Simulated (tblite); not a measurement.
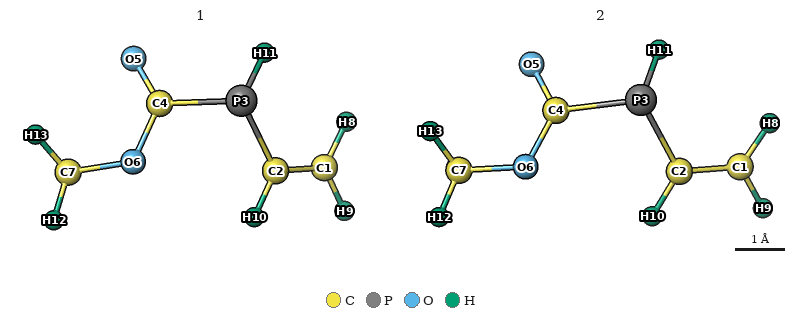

Two geometries of C4H7O2P, drawn at one scale. One is the start of a relaxation, the other its converged end. The picture is a ball-and-stick view, seen face on.

The calculation used GFN2-xTB geometry optimisation, gas phase (tblite). 

> Which of the two is the end point?

Structure 1 is the relaxed one. After 79 geometry steps the energy has fallen by 25.0 kJ/mol. An H atom moves most after the best rigid fit: 0.74 Å. Largest moves by element: H 0.74 Å, C 0.36 Å, P 0.27 Å, O 0.21 Å. Among the contacts that change: C–P 1.869 → 1.816 Å, C–O 1.226 → 1.200 Å, H–P 1.417 → 1.395 Å, C–O 1.349 → 1.329 Å. Bond angles that change, for instance: P–C–O 115.8° → 125.1°, P–C–O 117.7° → 108.8°, P–C–H 119.8° → 114.0°. Groups turn about C–P by about 30°.
